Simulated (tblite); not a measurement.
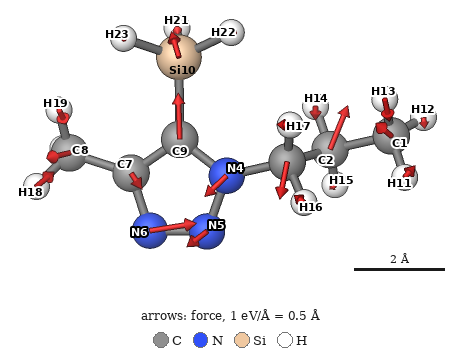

Starting geometry of C6H13N3Si with the computed forces as red arrows. Style: ball-and-stick. Shown at a tilt.

All numbers below come from GFN2-xTB geometry optimisation, gas phase in tblite. 

Question: Is this structure relaxed? If not, where do the atoms go?

Answer: It isn't relaxed: the largest force vector, on an N atom, is 2.24 eV/Å. The final displacements have little in common with the starting forces (cosine between the two patterns 0.17). An H atom moves most after the best rigid fit: 0.62 Å. By element the largest moves are H 0.62 Å, N 0.23 Å, C 0.21 Å, Si 0.19 Å. Some distances before and after: C–H 1.140 → 1.088 Å, N–N 1.328 → 1.283 Å, C–C 1.500 → 1.530 Å, H–Si 1.495 → 1.466 Å. Among the angles between lasting bonds that change: H–C–H 116.4° → 108.4°, C–C–H 116.4° → 108.9°, H–C–H 103.1° → 109.7°. Among other motions, torsion angles change about C–C by about 20°. After 131 geometry steps the energy has fallen by 62.3 kJ/mol.
